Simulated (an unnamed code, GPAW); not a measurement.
# 1T-BiTeBr under honeycomb SbBi, AA': converging a work function, part 2 of 3

How do cutoff, mesh, smearing and the dipole layer change the work function of 1T-BiTeBr under honeycomb SbBi, AA'?

GPAW 26.7.0 and the unnamed code; unnamed-code plane waves; layer without images along its normal, relaxation of atoms and in-plane cell, with D3(BJ) dispersion; PAW set soft_1 (the session's first sound run).

So far. Step 2 (Relaxation): The relaxation lowered the energy of the cell by 0.415 eV.

### Step 3. The slab's potential

The work function is the vacuum plateau of the electrostatic potential less the Fermi level; a dipole layer lets the two faces have plateaus of their own.

This step: GPAW, PAW setups; slab in vacuum (GPAW 26.7.0).

The cell differs from the one that the last finished run ended in (c 39.702 → 23.921 Å).

The input, run.py:

```python
import json
import numpy as np
from ase import Atoms
from gpaw import GPAW, PW

slab = Atoms(
    ['Br', 'Bi', 'Te', 'Bi', 'Sb'],
    positions=[
        [2.14579, 1.23887, 8.00000],
        [-0.00000, 0.00000, 9.82117],
        [-0.00000, 2.47774, 11.59233],
        [2.14579, 1.23887, 14.27656],
        [-0.00000, 0.00000, 15.92135]],
    cell=[[4.29157, 0.0, -0.0], [-2.14579, 3.71661, -0.0], [-0.0, -0.0, 23.9213]],
    pbc=[True, True, False])

slab.calc = GPAW(mode=PW(400), xc='PBE', kpts={'size': (9, 9, 1), 'gamma': True},
                 occupations={'name': 'fermi-dirac', 'width': 0.05}, nbands='160%',
                 convergence={'density': 1e-05}, maxiter=200,
                 poissonsolver={'dipolelayer': 'xy'},
                 symmetry={'tolerance': 1e-3}, txt='slab.txt')
result = {}
energy = slab.get_potential_energy()
fermi = slab.calc.get_fermi_level()
v = slab.calc.get_electrostatic_potential().mean((0, 1)) - fermi
n = slab.calc.get_pseudo_density().mean((0, 1))
L = slab.cell[2, 2]
z = np.arange(len(v)) * L / len(v)
low, high = slab.positions[:, 2].min(), slab.positions[:, 2].max()
below, above = np.interp([low - 5.8, high + 5.8], z, v)
slopes = [np.interp(x, z, np.gradient(v, z)) for x in (low - 5.8, high + 5.8)]
eps = np.array([[slab.calc.get_eigenvalues(k, s) for k in range(len(slab.calc.get_ibz_k_points()))]
                for s in range(slab.calc.get_number_of_spins())]) - fermi
top, bottom = eps[eps < 0].max(), eps[eps > 0].min()
dipole = slab.get_dipole_moment()[2]
print(f'energy {energy:.4f} eV, Fermi level {fermi:.4f} eV, dipole {dipole:.5f} e A')
print(f'potential 5.8 A off the faces, from the Fermi level: lower {below:.4f} eV, upper {above:.4f} eV')
print(f'slope of the potential there: lower {slopes[0]:.5f}, upper {slopes[1]:.5f} eV/A')
print(f'nearest levels on the mesh: {top:.4f} and {bottom:.4f} eV')
print('magnetic moment', round(slab.get_magnetic_moment(), 3))
result.update(energy=energy, fermi=fermi, dipole=dipole, below=below, above=above, slopes=slopes, edges=[top, bottom],
              z=z.tolist(), v=v.tolist(), n=n.tolist(), positions=slab.positions.tolist(),
              forces=slab.get_forces(apply_constraint=False).tolist(), moments=slab.get_magnetic_moments().tolist())
json.dump(result, open('result.json', 'w'))
```

Run with:

```console
$ OMP_NUM_THREADS=1 OPENBLAS_NUM_THREADS=1 python run.py
```

The program printed:

```text
energy -19.6391 eV, Fermi level -0.2443 eV, dipole 0.03352 e A
potential 5.8 A off the faces, from the Fermi level: lower 4.9863 eV, upper 4.5993 eV
slope of the potential there: lower 0.00000, upper 0.00001 eV/A
nearest levels on the mesh: -0.2282 and 0.1315 eV
magnetic moment 0.0
```

Numbers from this step:

* dipole along the normal: 0.03352 e·Å
* levels nearest the Fermi level on the mesh: -0.2282, 0.1315 eV from the Fermi level
* upper work function: 4.599 eV
* lower work function: 4.986 eV

The electrostatic potential energy of an electron (without an applied field's), less the Fermi level, planar mean oscillates, so the rows of the table below give means over windows of 2.24 Å about each position, cut where the curve ends. Its maxima inside the range that stand out by 2 % of the span (Å: eV): 8.8: -1.64, 10.7: -4.13, 12.9: 1.84, 15.2: -4.60. Its minima: 8.0: -8.93, 9.8: -14.4, 11.5: -13.5, 14.3: -13.5, 15.9: -12.2.

Table of electrostatic potential energy of an electron (without an applied field's), less the Fermi level, planar mean by z; means over each step:

```csv
z (Å),"electrostatic potential energy of an electron (without an applied field's), less the Fermi level, planar mean (eV)"
1.12,4.97
3.36,4.99
5.60,4.90
7.84,-2.43
10.08,-8.06
12.32,-4.29
14.56,-7.86
16.80,-1.91
19.04,4.56
21.28,4.60
23.52,4.61
```

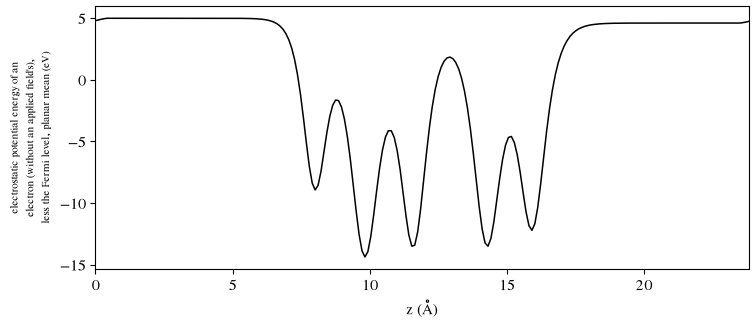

Electrostatic potential energy of an electron (without an applied field's), less the Fermi level, planar mean, plotted against z.

The pseudo valence density, planar mean oscillates, so the rows of the table below give means over windows of 2.14 Å about each position, cut where the curve ends. Its maxima inside the range that stand out by 2 % of the span (Å: e/Å³): 8.3: 0.281, 9.8: 0.926, 12.2: 0.210, 14.3: 0.932, 16.0: 0.949. Its minima: 9.0: 0.233, 11.5: 0.0904, 13.0: 0.0938, 15.2: 0.299.

The pseudo valence density, planar mean by z; means over each step:

```csv
z (Å),"pseudo valence density, planar mean (e/Å³)"
3.21,2.6e-6
5.35,0.00205
7.49,0.175
9.63,0.464
11.77,0.177
13.91,0.422
16.05,0.448
18.19,0.0117
20.33,4.8e-5
```

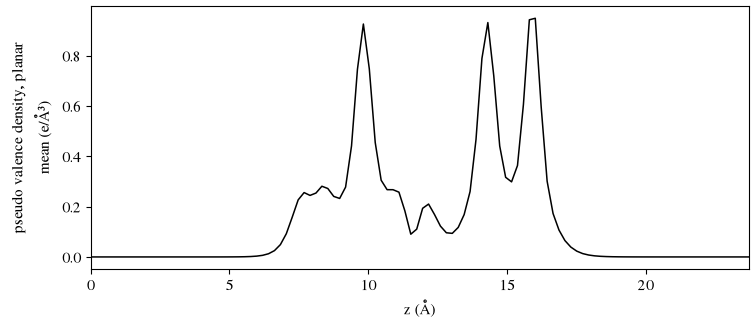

Pseudo valence density, planar mean against z.

Force by atom:

```csv
atom,x (eV/Å),y (eV/Å),z (eV/Å),size
Br1,0.0000,0.0000,-0.0863,0.0863
Bi2,0.0000,0.0000,-0.0630,0.0630
Te3,0.0000,0.0000,-0.0282,0.0282
Bi4,0.0000,0.0000,0.0843,0.0843
Sb5,0.0000,0.0000,0.0951,0.0951
```

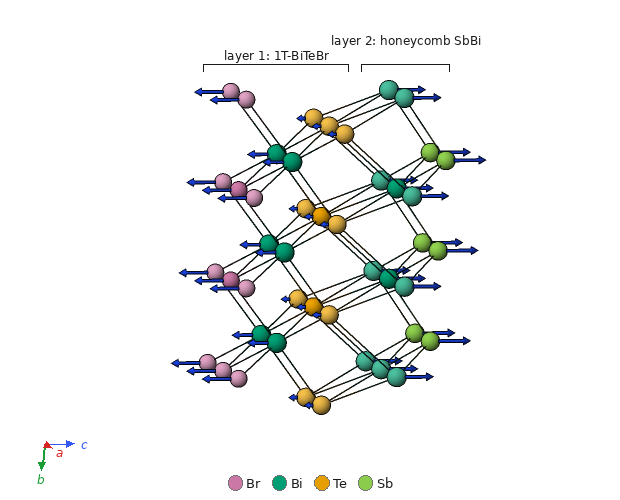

Force as arrows, the longest 0.0951 eV/Å. 1×2×1 cells are drawn. Some periodic images of atoms are drawn too.

The potential is flat to 7.0e-6 eV/Å where it is read, so the vacuum is wide enough. The geometry is the other program's minimum (found with a dispersion term); here the largest force on a free atom is 0.095 eV/Å.

### Step 4. Cutoff 200

The cutoff limits how sharply the smooth valence waves can vary, which tells mostly near the atoms.

run.py, as its differences from that of step 3:

```diff
@@ -16,3 +16,3 @@
 
-slab.calc = GPAW(mode=PW(400), xc='PBE', kpts={'size': (9, 9, 1), 'gamma': True},
+slab.calc = GPAW(mode=PW(200), xc='PBE', kpts={'size': (9, 9, 1), 'gamma': True},
                  occupations={'name': 'fermi-dirac', 'width': 0.05}, nbands='160%',
```

The program printed:

```text
energy -15.3347 eV, Fermi level -0.2534 eV, dipole 0.03403 e A
potential 5.8 A off the faces, from the Fermi level: lower 5.0006 eV, upper 4.6109 eV
slope of the potential there: lower 0.00040, upper 0.00001 eV/A
nearest levels on the mesh: -0.2281 and 0.1314 eV
magnetic moment 0.0
```

The run finished. A setting was moved off its sound value on purpose, so it serves as a test and not as the result.

The fault put into the input: a cutoff under that of the base run: the energy of the cell lies 4.3 eV from the base value (ecut = 200).

The two runs compared:

```csv
quantity,this run,sound run,difference
dipole along the normal (e·Å),0.034030,0.033517,5.1e-4
upper work function (eV),4.6109,4.5993,0.0116
lower work function (eV),5.0006,4.9863,0.0143
```

### Step 5. Cutoff 300

The cutoff limits how sharply the smooth valence waves can vary, which tells mostly near the atoms.

run.py, as its differences from that of step 4:

```diff
@@ -16,3 +16,3 @@
 
-slab.calc = GPAW(mode=PW(200), xc='PBE', kpts={'size': (9, 9, 1), 'gamma': True},
+slab.calc = GPAW(mode=PW(300), xc='PBE', kpts={'size': (9, 9, 1), 'gamma': True},
                  occupations={'name': 'fermi-dirac', 'width': 0.05}, nbands='160%',
```

The program printed:

```text
energy -18.1252 eV, Fermi level -0.2482 eV, dipole 0.03342 e A
potential 5.8 A off the faces, from the Fermi level: lower 4.9927 eV, upper 4.6070 eV
slope of the potential there: lower -0.00013, upper 0.00015 eV/A
nearest levels on the mesh: -0.2274 and 0.1305 eV
magnetic moment 0.0
```

The run finished. A setting was moved off its sound value on purpose, so it serves as a test and not as the result.

The fault put into the input: a cutoff under that of the base run: the energy of the cell lies 1.5 eV from the base value (ecut = 300).

Side by side:

```csv
quantity,this run,sound run,difference
dipole along the normal (e·Å),0.033420,0.033517,-9.7e-5
upper work function (eV),4.6070,4.5993,0.00768
lower work function (eV),4.9927,4.9863,0.00643
```

### Step 6. Cutoff 700: ecut = 700

The cutoff limits how sharply the smooth valence waves can vary, which tells mostly near the atoms.

run.py, as its differences from that of step 5:

```diff
@@ -16,3 +16,3 @@
 
-slab.calc = GPAW(mode=PW(300), xc='PBE', kpts={'size': (9, 9, 1), 'gamma': True},
+slab.calc = GPAW(mode=PW(700), xc='PBE', kpts={'size': (9, 9, 1), 'gamma': True},
                  occupations={'name': 'fermi-dirac', 'width': 0.05}, nbands='160%',
```

The program printed:

```text
energy -19.8715 eV, Fermi level -0.2453 eV, dipole 0.03356 e A
potential 5.8 A off the faces, from the Fermi level: lower 4.9864 eV, upper 4.5994 eV
slope of the potential there: lower 0.00006, upper -0.00003 eV/A
nearest levels on the mesh: -0.2286 and 0.1319 eV
magnetic moment 0.0
```

Numbers from this step:

```yaml
dipole_along_the_normal: 0.03356 e·Å
levels_nearest_the_fermi_level_on_the_mesh: -0.2286, 0.1319 eV from the Fermi level
```

The electrostatic potential energy of an electron (without an applied field's), less the Fermi level, planar mean oscillates, so the rows of the table below give means over windows of 2.2 Å about each position, cut where the curve ends. Its maxima inside the range that stand out by 2 % of the span (Å: eV): 8.8: -1.61, 10.7: -4.07, 12.9: 1.83, 15.1: -4.56. Its minima: 8.1: -8.88, 9.8: -14.4, 11.6: -13.6, 14.3: -13.5, 15.9: -12.2.

The electrostatic potential energy of an electron (without an applied field's), less the Fermi level, planar mean by z; means over each step:

```csv
z (Å),"electrostatic potential energy of an electron (without an applied field's), less the Fermi level, planar mean (eV)"
1.10,4.97
3.30,4.99
5.50,4.93
7.70,-2.10
9.90,-7.67
12.10,-5.05
14.30,-6.90
16.50,-3.63
18.70,4.51
20.90,4.60
23.10,4.61
```

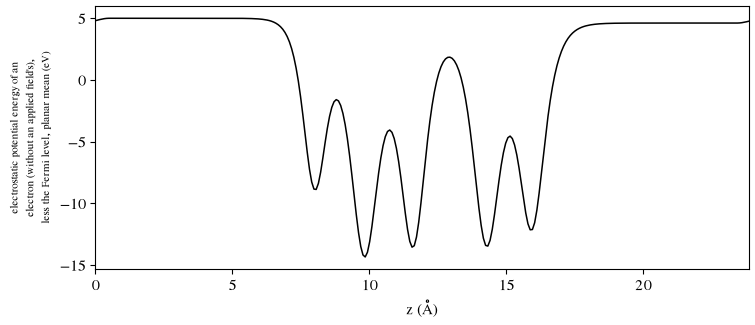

Electrostatic potential energy of an electron (without an applied field's), less the Fermi level, planar mean, plotted against z.

The pseudo valence density, planar mean oscillates, so the rows of the table below give means over windows of 2.28 Å about each position, cut where the curve ends. Its maxima inside the range that stand out by 2 % of the span (Å: e/Å³): 8.5: 0.281, 9.8: 0.910, 12.0: 0.210, 14.3: 0.929, 15.9: 1.00. Its minima: 9.0: 0.231, 11.6: 0.0864, 13.0: 0.0934, 15.1: 0.297.

The pseudo valence density, planar mean by z; means over each step:

```csv
z (Å),"pseudo valence density, planar mean (e/Å³)"
3.42,5.6e-6
5.70,0.00710
7.98,0.219
10.26,0.449
12.54,0.144
14.82,0.582
17.10,0.193
19.38,6.1e-4
21.66,1.9e-6
```

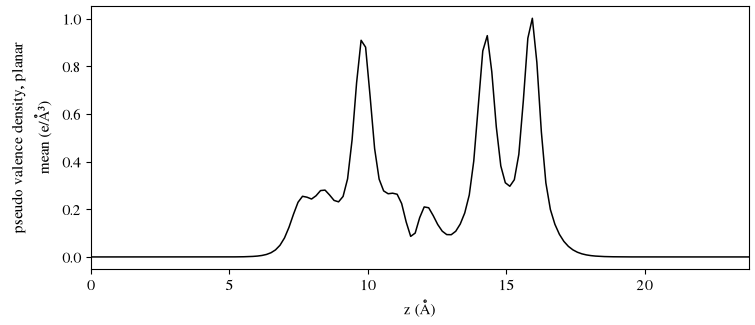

Pseudo valence density, planar mean, plotted against z.

Force by atom:

```csv
atom,x (eV/Å),y (eV/Å),z (eV/Å),size
Br1,0.0000,0.0000,-0.0859,0.0859
Bi2,0.0000,0.0000,-0.0594,0.0594
Te3,0.0000,0.0000,-0.0313,0.0313
Bi4,0.0000,0.0000,0.0900,0.0900
Sb5,0.0000,0.0000,0.0868,0.0868
```

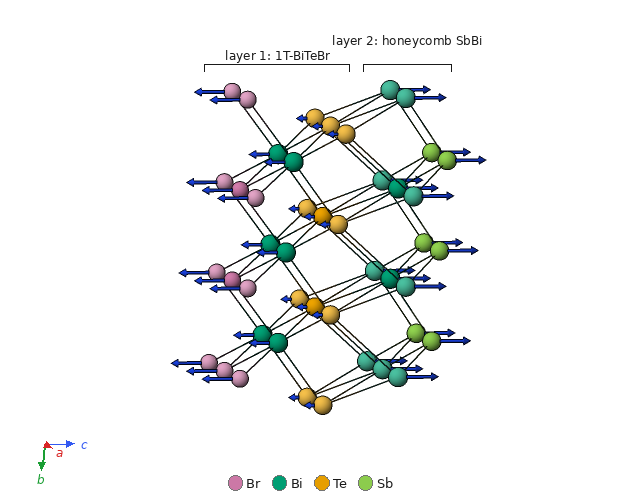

Force as arrows, the longest 0.0900 eV/Å. 1×2×1 cells are drawn. Some periodic images of atoms are drawn too.

The upper face's work function is 4.599 eV, against 4.599 eV in the first plane-wave PBE run at this geometry.

### Step 7. K mesh 3×3

The mesh in the plane samples the bands: a metal's Fermi level needs it dense, and band edges must lie on it.

run.py, as its differences from that of step 6:

```diff
@@ -16,3 +16,3 @@
 
-slab.calc = GPAW(mode=PW(700), xc='PBE', kpts={'size': (9, 9, 1), 'gamma': True},
+slab.calc = GPAW(mode=PW(400), xc='PBE', kpts={'size': (3, 3, 1), 'gamma': True},
                  occupations={'name': 'fermi-dirac', 'width': 0.05}, nbands='160%',
```

The program printed:

```text
energy -19.4092 eV, Fermi level -0.2853 eV, dipole 0.03142 e A
potential 5.8 A off the faces, from the Fermi level: lower 4.9910 eV, upper 4.6278 eV
slope of the potential there: lower 0.00000, upper 0.00001 eV/A
nearest levels on the mesh: -0.2367 and 0.2104 eV
magnetic moment 0.0
```

The run finished with changed settings (kpts = [3, 3]); it serves as a test.

The two runs compared:

```csv
quantity,this run,sound run,difference
dipole along the normal (e·Å),0.031420,0.033517,-0.00210
upper work function (eV),4.6278,4.5993,0.0285
lower work function (eV),4.9910,4.9863,0.00471
```

One result that differs is the dipole along the normal, 0.0314 e·Å against 0.0335 e·Å.

### Step 8. K mesh 5×5

The mesh in the plane samples the bands: a metal's Fermi level needs it dense, and band edges must lie on it.

run.py, as its differences from that of step 7:

```diff
@@ -16,3 +16,3 @@
 
-slab.calc = GPAW(mode=PW(400), xc='PBE', kpts={'size': (3, 3, 1), 'gamma': True},
+slab.calc = GPAW(mode=PW(400), xc='PBE', kpts={'size': (5, 5, 1), 'gamma': True},
                  occupations={'name': 'fermi-dirac', 'width': 0.05}, nbands='160%',
```

The program printed:

```text
energy -19.6346 eV, Fermi level -0.3329 eV, dipole 0.03681 e A
potential 5.8 A off the faces, from the Fermi level: lower 5.0894 eV, upper 4.6650 eV
slope of the potential there: lower 0.00000, upper 0.00001 eV/A
nearest levels on the mesh: -0.2403 and 0.2261 eV
magnetic moment 0.0
```

The run finished with changed settings (kpts = [5, 5]); it serves as a test.

Side by side:

```csv
quantity,this run,sound run,difference
dipole along the normal (e·Å),0.036810,0.033517,0.00329
upper work function (eV),4.6650,4.5993,0.0657
lower work function (eV),5.0894,4.9863,0.103
```

The two runs differ clearly in the dipole along the normal: 0.0368 e·Å against 0.0335 e·Å.

### Step 9. K mesh 14×14: kpts = [14, 14]

The mesh in the plane samples the bands: a metal's Fermi level needs it dense, and band edges must lie on it.

run.py, as its differences from that of step 8:

```diff
@@ -16,3 +16,3 @@
 
-slab.calc = GPAW(mode=PW(400), xc='PBE', kpts={'size': (5, 5, 1), 'gamma': True},
+slab.calc = GPAW(mode=PW(400), xc='PBE', kpts={'size': (14, 14, 1), 'gamma': True},
                  occupations={'name': 'fermi-dirac', 'width': 0.05}, nbands='160%',
```

The program printed:

```text
energy -19.6420 eV, Fermi level -0.2061 eV, dipole 0.03408 e A
potential 5.8 A off the faces, from the Fermi level: lower 4.9524 eV, upper 4.5590 eV
slope of the potential there: lower 0.00000, upper 0.00001 eV/A
nearest levels on the mesh: -0.2083 and 0.0929 eV
magnetic moment 0.0
```

Numbers from this step:

* dipole along the normal: 0.03408 e·Å
* levels nearest the Fermi level on the mesh: -0.2083, 0.09295 eV from the Fermi level
* upper work function: 4.559 eV
* lower work function: 4.952 eV

The electrostatic potential energy of an electron (without an applied field's), less the Fermi level, planar mean oscillates, so the rows of the table below give means over windows of 2.24 Å about each position, cut where the curve ends. Its maxima inside the range that stand out by 2 % of the span (Å: eV): 8.8: -1.67, 10.7: -4.17, 12.9: 1.80, 15.2: -4.65. Its minima: 8.0: -8.97, 9.8: -14.4, 11.5: -13.5, 14.3: -13.5, 15.9: -12.3.

Table of electrostatic potential energy of an electron (without an applied field's), less the Fermi level, planar mean by z; means over each step:

```csv
z (Å),"electrostatic potential energy of an electron (without an applied field's), less the Fermi level, planar mean (eV)"
1.12,4.94
3.36,4.95
5.60,4.86
7.84,-2.47
10.08,-8.10
12.32,-4.32
14.56,-7.90
16.80,-1.95
19.04,4.52
21.28,4.56
23.52,4.57
```

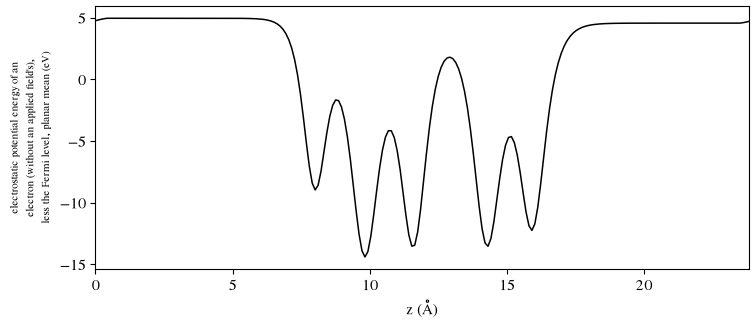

Electrostatic potential energy of an electron (without an applied field's), less the Fermi level, planar mean, plotted against z.

The upper face's work function is 4.559 eV, against 4.599 eV in the first plane-wave PBE run at this geometry.

### Step 10. Scheme Fermi-Dirac, smearing 0.3

Smearing changes the occupations near the Fermi level, and with them the level itself. Smearing helps the SCF of a metal converge, but it blurs occupations at band edges near the Fermi level.

run.py, as its differences from that of step 9:

```diff
@@ -16,4 +16,4 @@
 
-slab.calc = GPAW(mode=PW(400), xc='PBE', kpts={'size': (14, 14, 1), 'gamma': True},
-                 occupations={'name': 'fermi-dirac', 'width': 0.05}, nbands='160%',
+slab.calc = GPAW(mode=PW(400), xc='PBE', kpts={'size': (9, 9, 1), 'gamma': True},
+                 occupations={'name': 'fermi-dirac', 'width': 0.3}, nbands='160%',
                  convergence={'density': 1e-05}, maxiter=200,
```

The program printed:

```text
energy -19.5755 eV, Fermi level -0.2028 eV, dipole 0.05211 e A
potential 5.8 A off the faces, from the Fermi level: lower 5.0437 eV, upper 4.4457 eV
slope of the potential there: lower 0.00000, upper 0.00001 eV/A
nearest levels on the mesh: -0.3223 and 0.1267 eV
magnetic moment 0.0
```

This step gave:

* dipole along the normal: 0.05211 e·Å
* levels nearest the Fermi level on the mesh: -0.3223, 0.1267 eV from the Fermi level
* upper work function: 4.446 eV
* lower work function: 5.044 eV

The electrostatic potential energy of an electron (without an applied field's), less the Fermi level, planar mean oscillates, so the rows of the table below give means over windows of 2.24 Å about each position, cut where the curve ends. Its maxima inside the range that stand out by 2 % of the span (Å: eV): 8.8: -1.58, 10.7: -4.07, 12.9: 1.77, 15.2: -4.76. Its minima: 8.0: -8.88, 9.8: -14.3, 11.5: -13.5, 14.3: -13.6, 15.9: -12.4.

The electrostatic potential energy of an electron (without an applied field's), less the Fermi level, planar mean by z; means over each step:

```csv
z (Å),"electrostatic potential energy of an electron (without an applied field's), less the Fermi level, planar mean (eV)"
1.12,5.02
3.36,5.04
5.60,4.95
7.84,-2.38
10.08,-8.00
12.32,-4.30
14.56,-8.00
16.80,-2.06
19.04,4.41
21.28,4.45
23.52,4.47
```

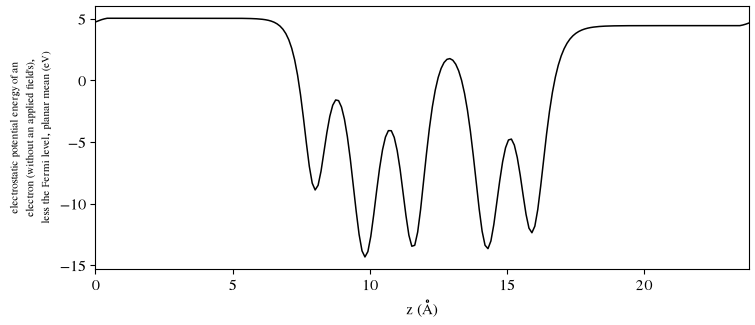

Electrostatic potential energy of an electron (without an applied field's), less the Fermi level, planar mean against z.

The upper face's work function is 4.446 eV, against 4.599 eV in the first plane-wave PBE run at this geometry.

(Part 2 of 3 ends here.)

[Logs are printed without paths, hosts, clocks, repeated set-up lines and the standing remarks that a program may print on its own settings, such as how far it seeks lower states.]

[Hosts, paths, dates, database ids (printed as entryN), source tags and the programs' standing remarks are cut or masked in the printed files.]
